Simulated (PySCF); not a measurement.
**One shape, several levels: C3H3 (cyclopropenyl radical)**

Aim: a comparison of 6 runs (U-revPBE/def2-SVPD, U-wB97M-V/def2-SVPD, UPBE/def2-SVPD, USVWN5/def2-SVPD, UTPSS/def2-SVPD, USCS-MP2/def2-SVPD) of C3H3 (cyclopropenyl radical). 

The calculation is run with PySCF 2.14.0.

4 further runs of the same task are left out: 4 set aside as unsound or not needed.

### Step 1. The system as given

The species is C3H3 (6 atoms), meant as a doublet with charge 0. SMILES: `[CH]1C=C1`. The C1–H4 distance was set to 1.962 Å, away from the relaxed value. At this shape a bond of the SMILES string is far longer than usual.

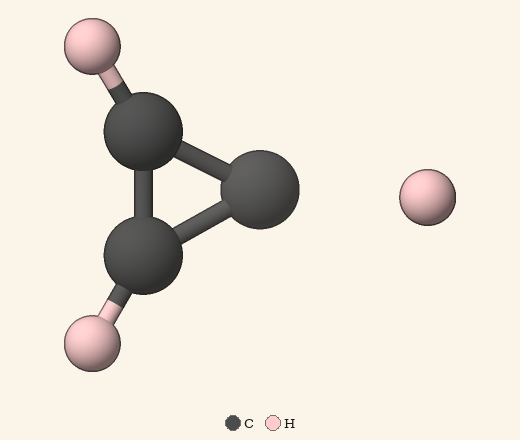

The structure, seen from a chosen angle (carbon dark grey, hydrogen pink).

### Step 2. The energy at U-revPBE/def2-SVPD (run 1)

File run.py:

```python
from pyscf import gto, dft

molecule = gto.M(
    atom='''
C      0.136888    -0.760216    -0.181034
C      1.378948    -0.012066    -0.241074
C      0.963928    -0.369376     0.945646
H     -1.684210    -0.200530    -0.649440
H      2.124818     0.478924    -0.843674
H      1.126608    -0.380526     2.010496
''',
    max_memory=1860,
    verbose=4,
    basis='def2-svpd',
    spin=1,
    charge=0,
)

myscf = dft.UKS(molecule, xc='revpbe')
myscf.grids.level = 5
myscf.conv_tol = 1e-10
myscf.kernel()
if not myscf.converged:
    myscf = myscf.newton().run(myscf.mo_coeff, myscf.mo_occ)

etot = myscf.e_tot
print(f'total energy: {etot:.8f} hartree')
```

Started as:

```
OMP_NUM_THREADS=1 python run.py
```

What it wrote:

```text
PySCF version 2.14.0

[... 57 lines left out ...]
WARN: HOMO -0.176028274274592 >= LUMO -0.176028274274593
[... 58 lines left out ...]
converged SCF energy = -115.763147805075  <S^2> = 0.78094099  2S+1 = 2.0307053
total energy: -115.76314781 hartree
```

It took 25 s on 1 thread of Arm Neoverse V1, shared host; peak memory 0.42 GiB.

### Step 3. A single-point energy at U-wB97M-V/def2-SVPD (run 2)

File input.py:

```python
from pyscf import gto, dft

mol = gto.M(
    atom=[
    ('C', (0.136888, -0.760216, -0.181034)),
    ('C', (1.378948, -0.012066, -0.241074)),
    ('C', (0.963928, -0.369376, 0.945646)),
    ('H', (-1.684210, -0.200530, -0.649440)),
    ('H', (2.124818, 0.478924, -0.843674)),
    ('H', (1.126608, -0.380526, 2.010496)),
],
    basis='def2-svpd',
    spin=1,
    verbose=3,
    max_memory=1860,
)

mf = dft.UKS(mol)
mf.xc = 'wb97m-v'
mf.nlcgrids.level = 1
mf.conv_tol = 1e-10
mf.grids.level = 5
mf.kernel()
if not mf.converged:
    mf = mf.newton().run(mf.mo_coeff, mf.mo_occ)

energy = mf.e_tot
print('Final energy', energy)
```

Started as:

```
OMP_NUM_THREADS=1 python input.py
```

What it wrote:

```text
WARN: HOMO -0.141125520506899 >= LUMO -0.141125520506898

converged SCF energy = -115.724353634351  <S^2> = 0.77913287  2S+1 = 2.0289237
Final energy -115.72435363435142
```

Wall time 1.9 min (1 thread of Arm Neoverse V1, shared host); peak memory 0.48 GiB.

### Step 4. A single-point energy at UPBE/def2-SVPD (run 3)

File calc.py:

```python
from pyscf import gto, dft

mol = gto.M(
    atom='''
C        0.136888      -0.760216      -0.181034
C        1.378948      -0.012066      -0.241074
C        0.963928      -0.369376       0.945646
H       -1.684210      -0.200530      -0.649440
H        2.124818       0.478924      -0.843674
H        1.126608      -0.380526       2.010496
''',
    basis='def2-svpd',
    verbose=3,
    charge=0,
    spin=1,
    max_memory=1860,
)

calc0 = dft.UKS(mol)
calc0.xc = 'pbe'
calc0.conv_tol = 1e-10
calc0.grids.level = 5
calc0.kernel()
if not calc0.converged:
    calc0 = calc0.newton().run(calc0.mo_coeff, calc0.mo_occ)

energy = calc0.e_tot
print(f'total energy: {energy:.8f} hartree')
```

Started as:

```
OMP_NUM_THREADS=1 python calc.py
```

What it wrote:

```text
WARN: HOMO -0.17573756623065 >= LUMO -0.175737566230652

converged SCF energy = -115.632751685246  <S^2> = 0.7804615  2S+1 = 2.030233
total energy: -115.63275169 hartree
```

It took 26 s on 1 thread of Arm Neoverse V1, shared host; peak memory 0.42 GiB.

Runs 4 to 5 aren't shown in full; the table further down has their settings and results.

### Step 5. The energy at USCS-MP2/def2-SVPD (run 6)

File mol.xyz:

```xyz
6

C      0.136888    -0.760216    -0.181034
C      1.378948    -0.012066    -0.241074
C      0.963928    -0.369376     0.945646
H     -1.684210    -0.200530    -0.649440
H      2.124818     0.478924    -0.843674
H      1.126608    -0.380526     2.010496
```

File run.py:

```python
from pyscf import gto, mp

molecule = gto.M(
    atom='mol.xyz',
    verbose=3,
    max_memory=1860,
    spin=1,
    charge=0,
    basis='def2-svpd',
)

mf = molecule.UHF()
mf.conv_tol = 1e-10
mf.kernel()
if not mf.converged:
    mf = mf.newton().run(mf.mo_coeff, mf.mo_occ)

pt = mp.MP2(mf, frozen=3).run()
e_final = mf.e_tot + 1.2 * pt.e_corr_os + pt.e_corr_ss / 3
print('Final energy', e_final)
```

Started as:

```
OMP_NUM_THREADS=1 python run.py
```

What it wrote:

```text
converged SCF energy = -115.031826197465  <S^2> = 0.88066369  2S+1 = 2.1266534
E(UMP2) = -115.402687192473  E_corr = -0.370860995007534
E(SCS-UMP2) = -115.396499298945  E_corr = -0.364673101479781
Final energy -115.39649929894512
```

It took 2.7 s on 1 thread of Arm Neoverse V1, shared host; peak memory 0.18 GiB.

### Step 6. The series

```
run                level  nlc grid  integration grid  energy (Eh)  dipole moment (D) of the reference  HOMO energy (eV)  LUMO energy (eV)  wall time
  1   U-revPBE/def2-SVPD         –                 5  -115.763148                                3.45             -4.55             -2.60       25 s
  2  U-wB97M-V/def2-SVPD         1                 5  -115.724354                                3.64             -7.69              0.45    1.9 min
  3       UPBE/def2-SVPD         –                 5  -115.632752                                3.41             -4.57             -2.64       26 s
  4     USVWN5/def2-SVPD         –                 5  -114.693374                                3.37             -4.47             -3.02       16 s
  5      UTPSS/def2-SVPD         –                 5  -115.817997                                3.53             -4.81             -2.38       68 s
  6   USCS-MP2/def2-SVPD         –                 –  -115.396499                                3.58             -9.37              2.61      2.7 s
```

### Step 7. Outcome

```
                                                         quantity          value
                                              run 6: total energy  -115.39650 Eh
                      run 6: dipole moment (Hartree–Fock density)         3.58 D
run 6: HOMO energy (Hartree–Fock orbitals) (highest over α and β)       -9.37 eV
 run 6: LUMO energy (Hartree–Fock orbitals) (lowest over α and β)        2.61 eV
               run 6: correlation energy (3 core orbitals frozen)     -364.7 mEh
                         run 6: ⟨S²⟩ of the reference determinant          0.881
```

In words: Over runs 1, 2, 3, 4, 5 the dipole moment (its size) runs from 3.37 D (USVWN5/def2-SVPD) to 3.64 D (U-wB97M-V/def2-SVPD). Totals of different functionals can't be ranked against each other. Spin contamination of the reference: run 6 ⟨S²⟩ = 0.88. All runs together took 4.2 min, the longest 1.9 min.
